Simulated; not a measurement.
# From PBE to G0W0: MoS2/WS2 (heterobilayer), part 2 of 2

Wanted: the fundamental gap of MoS2/WS2 (heterobilayer) with a many-body correction, and what it costs.

PBE, then G0W0 on it, plane waves, PAW. Known limits of the many-body steps: not at the basis limit; coarse mesh for a sheet; no spin-orbit coupling.

So far. Step 3 (Bands along the symmetry lines): The gap is indirect, with the least direct gap 0.12 eV higher.

## (4) The quasiparticle correction

Now the one-shot GW correction: screening in the RPA, then the self-energy of the levels asked for.

This step: G0W0 on PBE, plane waves, PAW.

input.yaml reads:

```yaml
crystal:
  lattice:
    - [3.1545418407, 0.0, 0.0]
    - [-1.5772709203, 2.7319133713, 0.0]
    - [0.0, 0.0, 42.8]
  atoms:
    - { symbol: Mo, position: [0.3333333333, 0.6666666667, 0.4223355719] }
    - { symbol: S, position: [0.6666666667, 0.3333333333, 0.4589079125] }
    - { symbol: S, position: [0.6666666667, 0.3333333333, 0.3857211132] }
    - { symbol: W, position: [0.0, 0.0, 0.5774157734] }
    - { symbol: S, position: [0.6666666667, 0.3333333333, 0.6142788868] }
    - { symbol: S, position: [0.6666666667, 0.3333333333, 0.5405943044] }
  periodic: [true, true, false]
kpoints:
  mp_grid: { grid: [9, 9, 1] }
hamiltonian:
  xc: pbe
scf:
  occupations: { method: fixed }
  convergence: { dr2_threshold: 1.0e-10 }
gw:
  n_empty_bands: 599
  ecut_chi: 80.0
  qp_bands: [v2, c2]
  qp_kpoints: band_edges
  screening: { model: contour_deformation }
```

Command:

```console
> dft run input.yaml --threads 3 --pin off --max-ram 64512MiB --backend cuda --events-out ev --progress --plain --runs-dir out --devices 1 --max-vram 24GiB  # rebuilt from the run's record
```

Numbers of over 12 decimals in the logs are rounded to 6 here.

Output:

```text
GPUs: using 1 of 1 available (devices: 1).
[...]
GPU FFT provider: cuFFT
GPU libraries: cuBLAS 13.8.2, cuFFT 12.4.0, cuSOLVER 12.3.4
Crystal: 6 atoms, lattice volume = 368.848 Å³
Basis set: ecut = 420 eV, 7127 PW (Γ)
Bands: 32, of which v1, the nominal top of the filled ones, is band 26 counted from 1 (25 counted from 0)
Symmetry: 6 space group operations
[...]
k-points: 12 of 81 (time reversal used)
[...]
GPU buffer pool allocated for 165888 grid points (all kernels)
[...]
SCF iter   1: F=—  HF=-18954.179527 eV  |F-HF|=—  |Δ(HF+E_count)|=         —  Δρ=3.14e-3  dr2=5.99e-2  ethr=1.77e-3  ⟨swp⟩=7.6  Hψ=2345  notcnv=0  defer=40
[...]
SCF iter  15: F=-18954.189994 eV  HF=-18954.189994 eV  |F-HF|=1.46e-11  |Δ(HF+E_count)|=  1.24e-10  Δρ=5.51e-8  dr2=3.38e-11  ethr=1.00e-12  ⟨swp⟩=11.8  Hψ=1884  notcnv=0
SCF 1 converged in 15 iterations: F = -18954.189994 eV  dr2 = 3.38e-11
[...]
the band table was solved once the SCF had ended and its energy, with any forces and stress, was formed, with the checks that follow a solve (2224 applications of the Hamiltonian). They found nothing against the state; the energy, forces and stress were not computed again (output.eigenvalues in the input reference)
[...]
NSCF: frozen V_eff on 12 k-points
G₀W₀ screening: q 1/12
[... further progress lines ...]
[...]
SCF converged after 15 iterations
Free energy (F): -18954.189994 eV
[...]
Internal energy: -18954.189994 eV  (E = F + TS)
E sigma→0 (E₀):  -18954.189994 eV
Fermi energy:    -5.571919 eV
[...]
--- Band table (eV; the first three rows and the last of 12) ---
[... rows of the band table ...]
--- G₀W₀: contour deformation, 7 samples at zero and on the imaginary axis and 2 off it, 81 q-points, 599 empty bands' worth ---
  eigenvalues of the whole cell's RPA ε∞ on this k-mesh (on a slab, of 1 + 4πα/V) = 1.2358, 4.7955, 4.7955; static W/v taken at q = 0 is 0.379440
  bands read: the sum over 625 bands ends inside a degenerate multiplet in 1 slot, whose members it reads at an even weight; the widest, k=0: bands 625 to 626 (counted from 1) at 1/2 each
  gw.qp_kpoints: band_edges: 9 of 12 stored k-points solved, in 1 pass; an edge of the gap read off the rows below is read off those points alone
    valence top: of the k-points left out ik 8 came nearest to being solved in a further pass, in band 25 (counted from 1, as in the quasiparticle table): it holds the edge there only if its correction is more favourable than any solved in that band by at least 0.572 eV; those differ by 0.203 eV
    conduction bottom: of the k-points left out ik 3 came nearest to being solved in a further pass, in band 28 (counted from 1, as in the quasiparticle table): it holds the edge there only if its correction is more favourable than any solved in that band by at least 0.344 eV; those differ by 0.212 eV
    ik  band        ε_KS         Σx   Σc(E_QP)       V_xc       Z   E_QP_lin       E_QP  E_QP is
     0    25     -6.1079   -18.3259     0.9913   -17.1989  0.7315    -6.2440    -6.2436  root
     0    26     -5.5719   -19.0015     0.8004   -18.0821  0.7389    -5.6911    -5.6909  root
     0    27     -3.0812   -13.7234    -4.0576   -18.4600  0.7288    -2.3898    -2.4021  root
     0    28     -3.0812   -13.7234    -4.0576   -18.4600  0.7288    -2.3898    -2.4021  root
     1    25     -6.1626   -18.6784     1.0443   -17.5172  0.7303    -6.2798    -6.2796  root
     1    26     -5.7327   -19.1922     0.9087   -18.1616  0.7382    -5.8549    -5.8546  root
     1    27     -3.3278   -13.4701    -3.8805   -17.9329  0.7275    -2.7363    -2.7455  root
     1    28     -3.2793   -13.7142    -4.0854   -18.4864  0.7326    -2.5803    -2.5925  root
     2    25     -6.5542   -19.1458     1.2378   -17.8167  0.7251    -6.6457    -6.6454  root
     2    26     -6.3548   -19.1833     1.1814   -17.8524  0.7345    -6.5047    -6.5043  root
     2    27     -3.8062   -13.1671    -3.7825   -17.5028  0.7354    -3.2459    -3.2530  root
     2    28     -3.4259   -14.4532    -3.9134   -19.0174  0.7205    -2.7633    -2.7751  root
     5    25     -6.3859   -19.1777     1.1853   -17.9020  0.7268    -6.4764    -6.4762  root
     5    26     -6.1164   -19.3434     1.1180   -18.0849  0.7364    -6.2572    -6.2569  root
     5    27     -3.7832   -13.1372    -3.7073   -17.3915  0.7357    -3.2294    -3.2363  root
     5    28     -3.4820   -13.5345    -3.9024   -18.0470  0.7385    -2.8631    -2.8719  root
     6    25     -6.7399   -19.6074     1.3524   -18.2095  0.7210    -6.7853    -6.7853  root
     6    26     -6.5937   -19.4586     1.3502   -17.9285  0.7340    -6.7743    -6.7736  root
     6    27     -3.9799   -13.4613    -3.7159   -17.7491  0.7363    -3.4007    -3.4080  root
     6    28     -3.6119   -13.7686    -3.7909   -18.1093  0.7411    -3.0554    -3.0622  root
     7    25     -6.5625   -19.1986     1.2840   -17.8388  0.7271    -6.6384    -6.6383  root
     7    26     -6.4903   -19.0015     1.3428   -17.4424  0.7390    -6.7076    -6.7066  root
     7    27     -3.6872   -14.7998    -4.0106   -19.4779  0.7250    -3.0081    -3.0198  root
     7    28     -3.2599   -15.6160    -4.4960   -20.8368  0.7141    -2.5178    -2.5352  root
     9    25     -6.5953   -19.6214     1.1916   -18.4310  0.7215    -6.5941    -6.5941  root
     9    26     -6.4615   -19.3009     1.2094   -17.9015  0.7374    -6.6522    -6.6514  root
     9    27     -3.8268   -13.7440    -3.7415   -18.0552  0.7345    -3.2496    -3.2571  root
     9    28     -3.3542   -13.7773    -3.7609   -18.0512  0.7420    -2.8351    -2.8412  root
    10    25     -6.2113   -19.2038     0.7790   -18.4460  0.7280    -6.1901    -6.1901  root
    10    26     -6.0774   -18.7933     0.8469   -17.7608  0.7442    -6.2636    -6.2630  root
    10    27     -3.7945   -16.0085    -3.9103   -20.6331  0.7206    -3.0671    -3.0802  root
    10    28     -3.2670   -15.7209    -3.8233   -20.0790  0.7390    -2.7256    -2.7323  root
    11    25     -5.9169   -19.2545     0.4616   -18.8599  0.7299    -5.8499    -5.8499  root
    11    26     -5.6946   -18.8241     0.5218   -18.1462  0.7471    -5.8512    -5.8508  root
    11    27     -4.1431   -16.2034    -3.6594   -20.5766  0.7263    -3.4182    -3.4295  root
    11    28     -3.7533   -15.8531    -3.5577   -19.9388  0.7471    -3.2200    -3.2253  root
```

The job ended after 75 s (1 × NVIDIA H100 80GB HBM3 (shared by 3 runs) with 3 threads of AMD EPYC 7R13 (Zen 3), shared host; peak memory 3 GiB).

This step gave:

```yaml
bands_summed: 625
plane_waves_in_the_screening_matrix: 567
q_points_in_the_mesh: 81
g0w0_gap_on_the_mesh: 2.261 eV
k_of_the_valence_top: 0, 0, 0
k_of_the_conduction_bottom: 0.3333, 0.3333, 0
starting_gap_on_the_mesh: 1.429 eV
z_at_the_valence_top: 0.7389
z_at_the_conduction_bottom: 0.7263
least_direct_g0w0_gap_on_the_computed_points: 2.420 eV
```

The gap on the mesh goes from 1.43 eV to 2.26 eV, a correction of +0.83 eV. Between the two edge states, bare exchange in place of the xc potential would open the gap by 5.29 eV, and correlation takes back 4.46 eV.

Limits: finite bands, cutoff and mesh; coarse mesh for a sheet; no spin-orbit coupling. v1 is the top filled band, c1 the lowest empty one. The levels before and after the correction (eV, zero at the valence-band top of each column):

|  | conduction bottom | valence top |
| --- | --- | --- |
| Kohn-Sham | 1.43 | 0.00 |
| G0W0 | 2.26 | 0.00 |

|  | level | occupation | energy (eV) |
| --- | --- | --- | --- |
| Kohn-Sham | Γ v2 | 2 | -0.536 |
| Kohn-Sham | Γ v1 | 2 | 0.000 |
| Kohn-Sham | Γ c1-c2 | 0 | 2.491 |
| Kohn-Sham | (0.333 0.333 0) v2 | 2 | -0.345 |
| Kohn-Sham | (0.333 0.333 0) v1 | 2 | -0.123 |
| Kohn-Sham | (0.333 0.333 0) c1 | 0 | 1.429 |
| Kohn-Sham | (0.333 0.333 0) c2 | 0 | 1.819 |
| G0W0 | Γ v2 | 2 | -0.553 |
| G0W0 | Γ v1 | 2 | 0.000 |
| G0W0 | Γ c1-c2 | 0 | 3.289 |
| G0W0 | (0.333 0.333 0) v2 | 2 | -0.159 |
| G0W0 | (0.333 0.333 0) v1 | 2 | -0.160 |
| G0W0 | (0.333 0.333 0) c1 | 0 | 2.261 |
| G0W0 | (0.333 0.333 0) c2 | 0 | 2.466 |

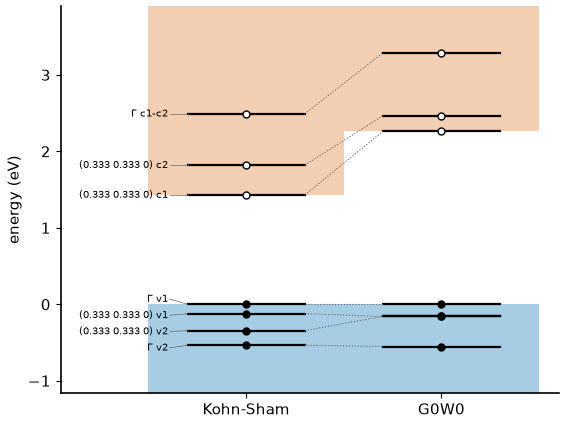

Levels before and after the correction. Shaded: valence and conduction bands. Filled marks are occupied levels, open marks empty ones.

How the two edges are built up, in eV (the quasiparticle level is the starting level plus Σx plus Σc less Vxc):

| run | edge | start | Σx | Σc | Vxc | Z | QP |
| --- | --- | --- | --- | --- | --- | --- | --- |
| G0W0 | valence top | -5.57 | -19.00 | 0.80 | -18.08 | 0.74 | -5.69 |
| G0W0 | conduction bottom | -4.14 | -16.20 | -3.66 | -20.58 | 0.73 | -3.43 |

## (5) Spin-orbit coupling

The many-body steps leave out spin-orbit coupling, so its effect is taken from a two-component run, with twice the bands.

This step: DFT, PBE with spin-orbit coupling, plane waves, PAW.

input.yaml, the sections that differ from step 4:

```yaml
kpoints:
  mp_grid: { grid: [9, 9, 1] }
  band_path:
    path: [[0.0, 0.0, 0.0], [0.5, 0.0, 0.0], [0.3333333333, 0.3333333333, 0.0]]
    npoints: 1
scf:
  occupations: { method: fixed }
  n_extra_bands: 12
magnetization:
  noncollinear: true
  spin_orbit: true
output:
  eigenvalues: true
  forces: true
  stress: true
# crystal, hamiltonian: as in step 4
# gw: removed
```

Output:

```text
[...]
GPUs: using 1 of 1 available (devices: 1).
[...]
non-collinear run that drives no moment, with spin-orbit: no starting moment large enough to seed its density (crystal.atoms[].spin), no starting occupations that ask for one, no magnetisation constraint and no magnetic field, so the semilocal B_xc is pinned to zero
[...]
GPU FFT provider: cuFFT
GPU libraries: cuBLAS 13.8.2, cuFFT 12.4.0, cuSOLVER 12.3.4
Crystal: 6 atoms, lattice volume = 368.848 Å³
Basis set: ecut = 420 eV, 7127 PW (Γ), exchange–correlation on 48×48×576 points (8 copies of the dense FFT grid, shifted against one another)
Bands: 64, of which v1, the nominal top of the filled ones, is band 52 counted from 1 (51 counted from 0)
Symmetry: 6 space group operations + 6 with time reversal
[...]
k-points: 12 of 81 (time reversal used)
Projection manifold: j_resolved (fully-relativistic pseudo-atomic orbitals)
[...]
GPU buffer pool allocated for 165888 grid points (all kernels)
[...]
SCF iter   1: F=—  HF=-18981.807687 eV  |F-HF|=—  |Δ(HF+E_count)|=         —  Δρ=3.80e-2  dr2=7.64e0  dr2_m=0.00e0 (ungated)  ethr=3.10e-3  |M|=0.00e0 ∫|m|=0.00e0 μB  |m|>n=0.0e0 m-floor=0.0e0 τ_xc=0.0e0  β_m=0.30  ⟨swp⟩=7.8  Hψ=4844  notcnv=0  defer=84
[...]
spin=Noncollinear: Resta preconditioning applied to the charge; magnetization (m_x, m_y, m_z) channels mix plain (no charge-response kernel on spin).
SCF iter   2: F=—  HF=-18980.303541 eV  |F-HF|=—  |Δ(HF+E_count)|=    1.50e0  Δρ=1.62e-2  dr2=1.27e0  dr2_m=0.00e0 (ungated)  ethr=3.10e-3  |M|=0.00e0 ∫|m|=0.00e0 μB  |m|>n=0.0e0 m-floor=0.0e0 τ_xc=0.0e0  β_m=0.33  ⟨swp⟩=4.6  Hψ=1825  notcnv=0  defer=86
[...]
SCF iter  14: F=-18979.974610 eV  HF=-18979.974610 eV  |F-HF|=6.04e-10  |Δ(HF+E_count)|=   8.77e-9  Δρ=9.48e-7  dr2=5.63e-9  dr2_m=0.00e0 (ungated)  ethr=1.92e-10  |M|=0.00e0 ∫|m|=0.00e0 μB  |m|>n=0.0e0 m-floor=0.0e0 τ_xc=0.0e0  ⟨swp⟩=21.1  Hψ=5649  notcnv=0
SCF 1 converged in 14 iterations: F = -18979.974610 eV  dr2 = 5.63e-9
[...]
SCF converged after 14 iterations
Magnetization: |M| = 0.0000 μB,  M = (+0.0000, +0.0000, +0.0000) μB
Absolute magnetization: 0.0000 μB (∫|m|)
  site 0: m = (+0.0000, +0.0000, +0.0000) μB, |m| = 0.0000 μB  (R = 0.99 Å)
  site 1: m = (+0.0000, +0.0000, +0.0000) μB, |m| = 0.0000 μB  (R = 0.99 Å)
  site 2: m = (+0.0000, +0.0000, +0.0000) μB, |m| = 0.0000 μB  (R = 0.99 Å)
  site 3: m = (+0.0000, +0.0000, +0.0000) μB, |m| = 0.0000 μB  (R = 0.99 Å)
  site 4: m = (+0.0000, +0.0000, +0.0000) μB, |m| = 0.0000 μB  (R = 0.99 Å)
  site 5: m = (+0.0000, +0.0000, +0.0000) μB, |m| = 0.0000 μB  (R = 0.99 Å)
Free energy (F): -18979.974610 eV
[...]
Internal energy: -18979.974610 eV  (E = F + TS)
E sigma→0 (E₀):  -18979.974610 eV
Fermi energy:    -5.476719 eV
[...]
--- Forces (eV/Å), atoms counted from 1 ---
  atom   1  Mo    -0.00000000    -0.00000000    -0.05460759
  atom   2  S     -0.00000000    -0.00000000     0.00793707
  atom   3  S     -0.00000000    -0.00000000    -0.11368958
  atom   4  W     -0.00000000    -0.00000000     0.05743864
  atom   5  S      0.00000000     0.00000000     0.10530849
  atom   6  S     -0.00000000     0.00000000    -0.00240171
  max |Σ_I F_I| component: 1.47e-5 eV/Å
--- 2D stress c σ (N/m, compression-positive) ---
        4.069681       0.000000       0.000000
        0.000000       4.069681       0.000000
        0.000000       0.000000       0.000000
  P = ½ c Tr σ = 4.0697 N/m
--- Band table (eV; the first three rows and the last of 12) ---
[... rows of the band table ...]
```

Wall time 8.1 s (1 × NVIDIA H100 80GB HBM3 (shared by 3 runs) with 3 threads); peak memory 1.1 GiB.

Numbers from this step:

```
gap                             : 1.331 eV
valence top at                  : K
conduction bottom at            : K
least direct gap                : 1.331 eV
cell height                     : 42.8 Å
thickness between outer atoms   : 9.782 Å
ionisation potential (top face) : 5.467 eV
electron affinity (top face)    : 4.137 eV
```

The gap stands −0.10 eV against PBE, and the valence top moves to (0.333, 0.333, 0.000).

With spin-orbit coupling the PBE gap goes from 1.429 eV to 1.331 eV, a change of −0.098 eV, read at the same corners and edge points and on the mesh. Added to the G0W0 gap, 2.261 eV, it gives 2.163 eV.

## (6) Results

- PBE gap: 1.43 eV, indirect
- G0W0 gap on the mesh: 2.26 eV, from k = Γ to k = (0.333, 0.333, 0.000)
- with the spin-orbit change: 2.16 eV
- GW settings: 9×9×1 mesh, 599 empty bands, screening to 80 eV
- known limits: not at the basis limit; coarse mesh for a sheet

The correction moves the gap on the mesh from 1.43 eV to 2.26 eV (+0.83 eV): the valence edge shifts by −0.12 eV and the conduction edge by +0.71 eV on the run's own scale; in a sheet such absolute shifts are far from their band limit. Z is 0.74 and 0.73 at the edges, as usual for well-defined quasiparticles. The GW step took 75 s, about 19 times the 4 s of the PBE step. Bands and cutoff are finite, so the gap is not at the basis limit. The miss can reach some tenths of an eV and take either sign; the mesh is an error of its own. The coupling also moves a band edge to another k point, so its change of the gap does not carry over to G0W0 exactly. The mesh in the plane is coarse for a sheet; gap and any exciton binding can still move on denser ones.

[Paths, hosts, dates, memory and timing lines, banners, echoed tables and standing remarks are left out of the program output.]

[Logs are printed without paths, hosts, clocks, repeated set-up lines and the standing remarks that a program may print on its own settings, such as how far it seeks lower states.]

[Runs of the session that timed out or met a known fault of the program may be left out.]

[Cells called generated may have been cut or substituted from an entry of the Crystallography Open Database or the Materials Project.]

[Hosts, paths, dates, database ids (printed as entryN), source tags and the programs' standing remarks are cut or masked in the printed files.]
